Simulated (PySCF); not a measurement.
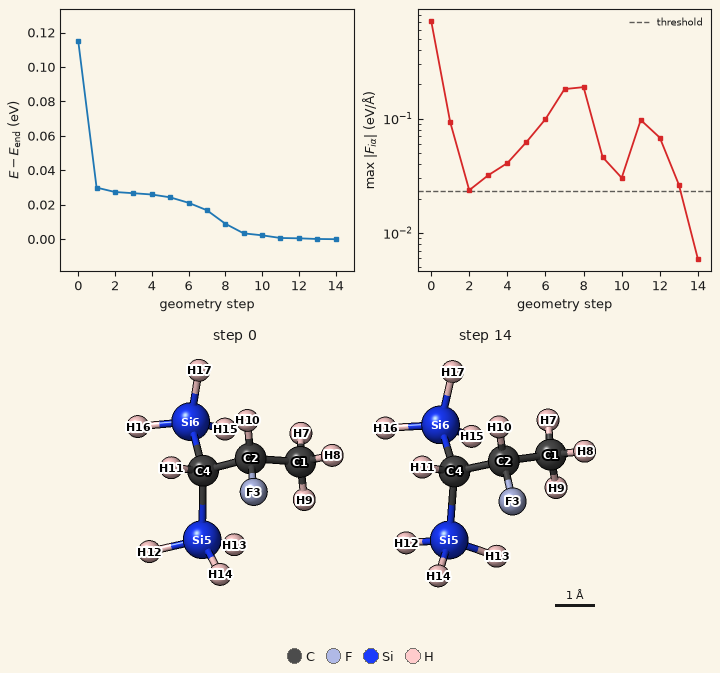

First and last geometry of a relaxation of C3H11FSi2, with the history of the run. A ball-and-stick model, seen at a tilt.

The start comes from GFN2-xTB.

These are results of PBE0-D3(BJ)/def2-SVP geometry optimisation, gas phase in PySCF 2.14.0, density-fitted response routines, not measurements. 

What do the curves and the structures tell?

Answer. It converged. The largest move after the best rigid fit is that of H14, 0.85 Å. Largest moves by element: H 0.85 Å, F 0.39 Å, C 0.20 Å, Si 0.11 Å. Among the contacts that change: Si5–H12 1.464 → 1.497 Å, Si5–H14 1.460 → 1.491 Å, Si6–H17 1.467 → 1.498 Å, Si5–H13 1.467 → 1.493 Å. Bond angles that change, for instance: Si5–C4–Si6 113.9° → 111.3°, C2–C4–H11 105.7° → 108.1°, C2–C4–Si6 112.0° → 114.4°. Among other motions, groups turn about C4–Si5 by about 30°. The energy falls by 0.115 eV in 14 geometry steps. Largest force component: 0.72 eV/Å at the start, 0.0059 eV/Å at the end. The run took of the order of 100 core-seconds on a shared host.
